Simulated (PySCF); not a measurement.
# C6H12O2Si (Si(vinyl)2(OMe)2): what the fields show

```tsv
atom	x (Å)	y (Å)	z (Å)
Si	-0.1748	0.0394	0.0424
C	-0.1760	0.2912	1.8819
C	-0.8506	1.2897	2.4637
H	0.3862	-0.4033	2.5207
H	-1.4263	2.0028	1.8640
H	-0.8610	1.4338	3.5502
C	1.5545	0.1090	-0.6560
C	2.6097	0.5354	0.0487
H	1.7228	-0.2051	-1.6960
H	2.5064	0.8645	1.0896
H	3.6202	0.5849	-0.3741
O	-1.1585	1.2167	-0.5779
C	-1.5233	1.3287	-1.9249
H	-0.6745	1.6563	-2.5529
H	-2.3205	2.0825	-2.0152
H	-1.9036	0.3736	-2.3266
O	-0.8558	-1.4094	-0.4227
C	-0.2803	-2.6705	-0.2450
H	0.7805	-2.6986	-0.5574
H	-0.8323	-3.4056	-0.8513
H	-0.3296	-2.9999	0.8091
```

Geometry: PBE0-D3(BJ)/def2-SVP.

These are results of PBE0/pcSseg-1, SCF density, gas phase, non-relativistic (PySCF 2.14.0), not measurements.

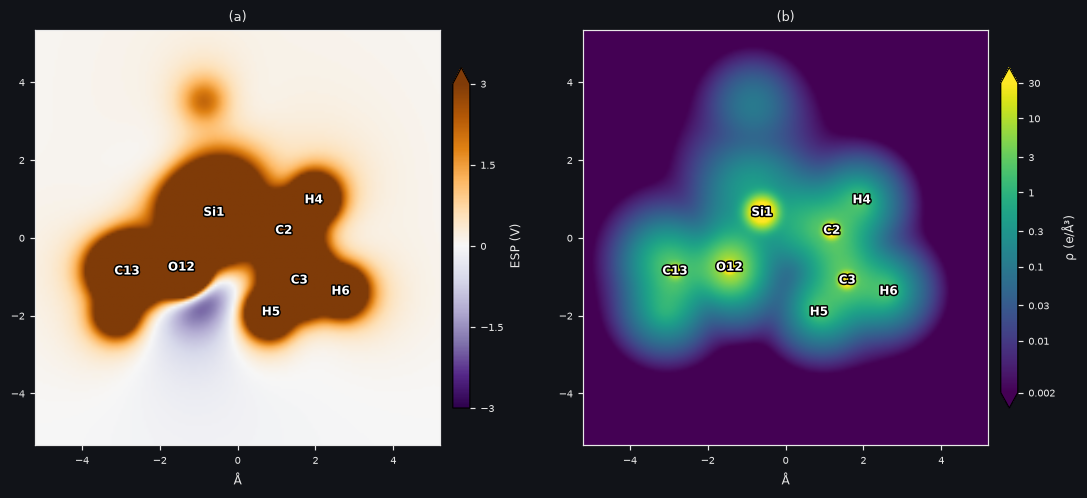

Figure 1. (a) molecular electrostatic potential; (b) electron density on the plane of atoms Si1, C2 and C3.

Q: What does the map show?

A: Atoms in the plane: Si, C, H and O.
C–C (1.34 Å): ρ at the midpoint is about 2.2 e/Å³.
C–O (1.40 Å): the density is about 2 e/Å³ at the midpoint, with its minimum of 1.8 e/Å³ about 0.5 Å from C.
Si–O (1.65 Å): ρ at the midpoint is about 1.1 e/Å³.
C–Si (1.86 Å): ρ is about 1 e/Å³ halfway.
C–H (1.10 Å): ρ at the midpoint is about 2 e/Å³.
In this plane, outside the dense part of the molecule, the potential is most negative (−1.9 V) near O12.

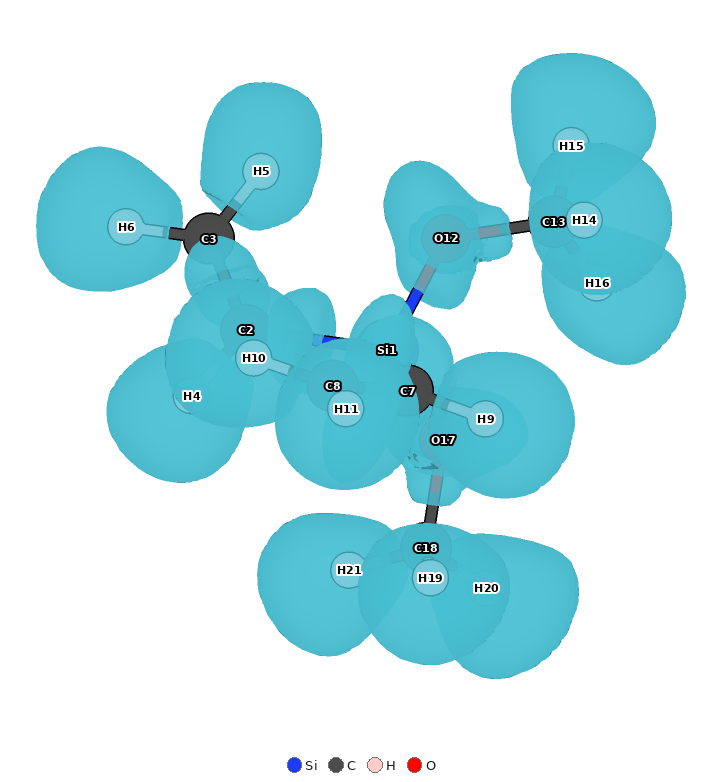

Figure 2. Isosurface of the ELF at 0.75 (cyan), seen at a tilt. Only the valence region is drawn (cores and ρ < 0.01 e/Å³ removed).

Q: Identify the bonds, lone pairs and shells in this picture.

A: The surface consists of two regions between bonded C–C atoms (shared pairs), two regions between bonded C–Si atoms (shared pairs), twelve regions around hydrogen nuclei and two regions on O in which the atom's valence shell and bonds are merged. Along the contacts the grid gives the following. C–C (1.34 Å): the ELF peaks at about 0.90 between the atoms; a multiple bond. C–O (1.40 Å): the ELF peaks at about 0.90 between the atoms: a shared but strongly polarised pair.

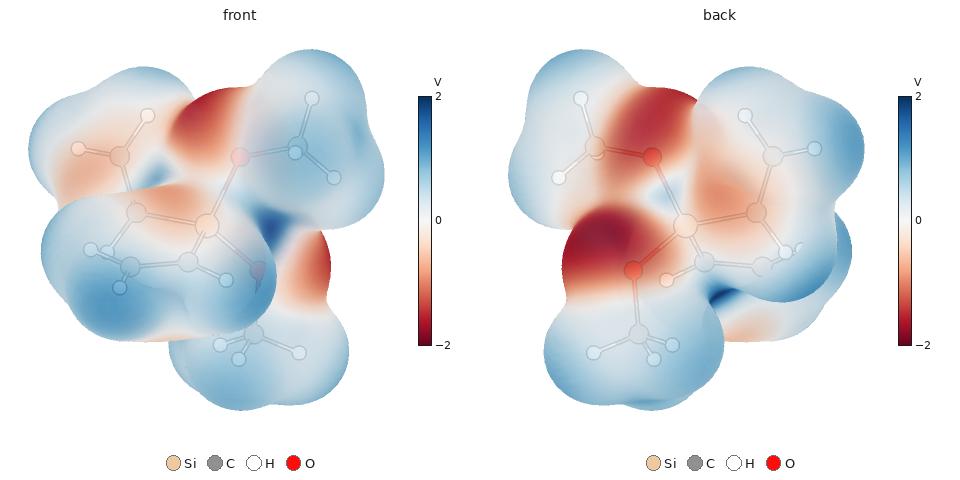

Figure 3. The electrostatic potential painted on the density surface at 0.004 e/bohr³, seen from the front and from behind; red is negative and blue positive.

Q: Describe the electrostatic potential map.

A: The most negative region (about −1.8 V, or −42 kcal/mol for a unit charge) lies over O17, the most positive (about +1.6 V, or +37 kcal/mol for a unit charge) over Si1. O17 is a likely acceptor of a hydrogen bond.

Q: What dipole moment does the calculation give?

A: Its dipole moment is 1.53 D.

The PBE0/pcSseg-1 NMR shielding run behind this (21 atoms in its input) took 33 s of wall time on 2 threads of Intel Xeon at 2.6 GHz, with a peak memory of 1.9 GiB. The host was shared with other jobs.
